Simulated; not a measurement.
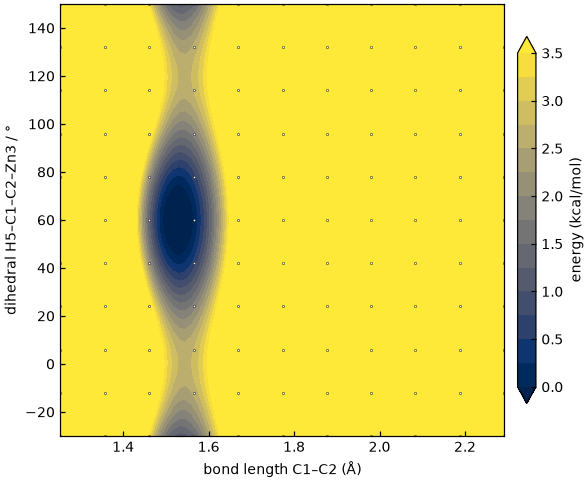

C₃H₈Zn, SMILES C[CH2][Zn][CH3]. First axis: bond length C1–C2. Second axis: dihedral H5–C1–C2–Zn3. Nothing is relaxed (all other coordinates rigid). Grid: 11 × 11 points. Points are written as (first, second). All energies are given in kcal/mol relative to the lowest grid point. The reference is spin-restricted, which grows unreliable where a bond is stretched far. Method: RKS PBE0-D4/def2-SVP.

The picture shows filled contours, dots at the grid points, one colour for all values above the top of the scale. Between grid points the surface is interpolated.

Q: Where is the minimum, and how stiff is the well along each coordinate?

A: The interpolated minimum is at bond length C1–C2 ≈ 1.528 Å, dihedral H5–C1–C2–Zn3 ≈ 60°. The curvatures there are about 29 eV/Å² and 0.63 eV/rad², with a cross term of about 0 eV/(Å·rad). Round the minimum the two coordinates are nearly uncoupled. (1 eV is 23.1 kcal/mol.)

Run time: the run behind this (12 atoms in its input) needed 14 min of wall time on one thread of Arm Neoverse V1. Command: `dft run input.yaml --threads 1 --pin off --max-ram 2560MiB --backend cpu --events-out ev --progress --plain --runs-dir out`. The host was shared with other jobs. The program was a development build.
